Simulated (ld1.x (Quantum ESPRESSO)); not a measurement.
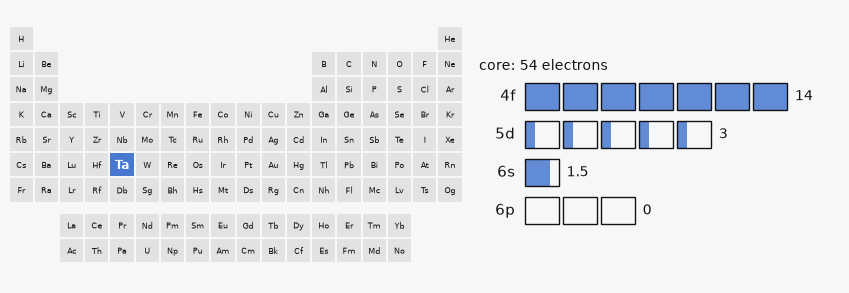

Fig. 1: Left, the place of tantalum in the periodic table; right, the valence shells of the reference configuration: a box for each of the 2l + 1 orbitals, shaded by the share of the shell that is filled, with the electron count at the right. The shells are those of the unaltered input.

Pseudopotential generation for Ta

System: tantalum (Ta, Z = 73), core [Xe], reference valence 4f14 5d3 6s1.5 6p0 (an ion of charge +0.5), valence charge 19. (This line and the method describe the unaltered input from which the odd one was made.)
Method: PAW potential, LDA (PZ), scalar-relativistic, made with ld1.x (Quantum ESPRESSO) 7.5.

Input:
```
 &input
   title='Ta', zed=73., rel=1, dft='PZ', iswitch=3,
   config='[Xe] 4f14 5d3 6s1.5 6p0',
   nld=4, rlderiv=3.75, eminld=-4.0, emaxld=5.0, deld=0.02
 /
 &inputp
   pseudotype=3, lpaw=.true., tm=.true., lloc=-1, rcloc=3.30,
   nlcc=.true., new_core_ps=.true., rcore=0.40,
   which_augfun='BESSEL', rmatch_augfun=0.55,
   file_pseudopw='Ta.UPF', file_wfcaegen='ae.wfc', file_wfcncgen='nc.wfc', file_beta='beta', file_chi='chi', file_wfcusgen='us.wfc'
 /
8
6S  1  0   1.50   0.00  2.50  3.10  0.0
6S  1  0   0.00  -0.15  2.50  3.10  0.0
6P  2  1   0.00   0.00  2.60  3.45  0.0
6P  2  1   0.00   1.80  2.60  3.45  0.0
5D  3  2   3.00   0.00  2.45  2.70  0.0
5D  3  2   0.00   0.20  0.15  0.15  0.0
4F  4  3  14.00   0.00  0.50  0.65  0.0
4F  4  3   0.00  -0.55  0.50  0.65  0.0
 &test
   configts(1)='4f14 5d3 6s1.5 6p0'
 /
```

Hardware: 1 CPU thread, shared host.

Command:
```bash
ld1.x < Ta.in > Ta.out
```

Output:
```
     Program LD1 v.7.5
     --------------------------- All-electron run ----------------------------

     Ta
     scalar relativistic calculation

     atomic number is 73.00
     dft =PZ   lsd =0 sic =0 latt =0  beta=0.20 tr2=1.0E-14
     Exchange-correlation= PZ
                           (   1   1   0   0   0   0   0)
     mesh =1273 r(mesh) = 100.43799 a.u. xmin = -7.00 dx = 0.01250
     1 Ry =  13.60569312 eV, c = 137.03599908

     n l     nl                  e(Ry)          e(Ha)          e(eV)
     1 0     1S 1( 2.00)     -4947.7993     -2473.8996    -67318.2383
     2 0     2S 1( 2.00)      -850.3814      -425.1907    -11570.0289
     2 1     2P 1( 6.00)      -745.5228      -372.7614    -10143.3542
     3 0     3S 1( 2.00)      -194.9667       -97.4834     -2652.6575
     3 1     3P 1( 6.00)      -163.7845       -81.8922     -2228.4010
     4 0     4S 1( 2.00)       -39.9050       -19.9525      -542.9349
     4 1     4P 1( 6.00)       -29.6715       -14.8358      -403.7020
     3 2     3D 1(10.00)      -127.3407       -63.6704     -1732.5591
     5 0     5S 1( 2.00)        -5.6357        -2.8178       -76.6774
     5 1     5P 1( 6.00)        -3.1643        -1.5822       -43.0529
     4 2     4D 1(10.00)       -16.5734        -8.2867      -225.4926
     4 3     4F 1(14.00)        -2.0887        -1.0444       -28.4184
     5 2     5D 1( 3.00)        -0.5248        -0.2624        -7.1404
     6 0     6S 1( 1.50)        -0.6375        -0.3187        -8.6735
     6 1     6P 1( 0.00)        -0.2959        -0.1479        -4.0258

     final scf error:  9.0E-15 reached in  29 iterations

     Etot =  -31190.436187 Ry,  -15595.218093 Ha, -424367.503126 eV

     Ekin =   34266.957472 Ry,   17133.478736 Ha,  466225.707620 eV
     Encl =  -77035.290054 Ry,  -38517.645027 Ha,-1048118.516117 eV
     Eh   =   12189.495278 Ry,    6094.747639 Ha,  165846.532079 eV
     Exc  =    -611.598882 Ry,    -305.799441 Ha,   -8321.226708 eV

     normalization and overlap integrals

     s(1S/1S) =  1.000000  <r> =   0.0187  <r2> =    0.0005  r(max) =   0.0116
     s(2S/2S) =  1.000000  <r> =   0.0790  <r2> =    0.0074  r(max) =   0.0670
     s(2P/2P) =  1.000000  <r> =   0.0706  <r2> =    0.0061  r(max) =   0.0549
     s(3S/3S) =  1.000000  <r> =   0.2050  <r2> =    0.0480  r(max) =   0.1891
     s(3P/3P) =  1.000000  <r> =   0.2050  <r2> =    0.0487  r(max) =   0.1868
     s(4S/4S) =  1.000000  <r> =   0.4590  <r2> =    0.2379  r(max) =   0.4315
     s(4P/4P) =  1.000000  <r> =   0.4880  <r2> =    0.2710  r(max) =   0.4480
     s(3D/3D) =  1.000000  <r> =   0.1857  <r2> =    0.0404  r(max) =   0.1510
     s(5S/5S) =  1.000000  <r> =   1.0995  <r2> =    1.3602  r(max) =   0.9847
     s(5P/5P) =  1.000000  <r> =   1.2942  <r2> =    1.9038  r(max) =   1.1298
     s(4D/4D) =  1.000000  <r> =   0.5233  <r2> =    0.3177  r(max) =   0.4593
     s(4F/4F) =  1.000000  <r> =   0.6394  <r2> =    0.5210  r(max) =   0.4424
     s(5D/5D) =  1.000000  <r> =   2.1682  <r2> =    5.7053  r(max) =   1.5833
     s(6S/6S) =  1.000000  <r> =   3.1550  <r2> =   11.2738  r(max) =   2.7102
     s(6P/6P) =  1.000000  <r> =   4.3045  <r2> =   21.1469  r(max) =   3.6130

     ------------------------ End of All-electron run ------------------------

     --------------------- Generating PAW atomic setup --------------------

      Generating local potential from pseudized AE potential:
      Matching radius rcloc =   3.3000

      Local pseudo, rcloc= 3.269 Estimated cut-off energy=     2.22 Ry

      Computing core charge for nlcc:

       r > 0.40 : true rho core
      Core charge pseudized with two Bessel functions
      Integrated core pseudo-charge :  29.26
      Wfc-us  6S rcutus= 3.110  Estimated cut-off energy=     4.84 Ry
      Wfc-us  6S rcutus= 3.110  Estimated cut-off energy=     5.87 Ry
      Wfc-us  6P rcutus= 3.437  Estimated cut-off energy=     6.26 Ry
      Wfc-us  6P rcutus= 3.437  Estimated cut-off energy=    11.88 Ry
      Wfc-us  5D rcutus= 2.677  Estimated cut-off energy=    16.22 Ry
      Wfc-us  4F rcutus= 0.644  Estimated cut-off energy=   375.78 Ry
      Wfc-us  4F rcutus= 0.644  Estimated cut-off energy=   381.86 Ry

 %%%%%%%%%%%%%%%%%%%%%%%%%%%%%%%%%%%%%%%%%%%%%%%%%%%%%%%%%%%%%%%%%%%%%%%%%%%%%%
     Error in routine invmat (6):
     error in DGETRF
 %%%%%%%%%%%%%%%%%%%%%%%%%%%%%%%%%%%%%%%%%%%%%%%%%%%%%%%%%%%%%%%%%%%%%%%%%%%%%%

     stopping ...
```

What the run reported:

- outcome: ended with an error
- wall time: 0.73 s

What went wrong:

The input is odd on purpose: radius of 5D set to 0.15 bohr. The generator stopped with the message “invmat: error in DGETRF”. In words: the matrix B = ⟨φ|χ⟩ of the projectors is singular.
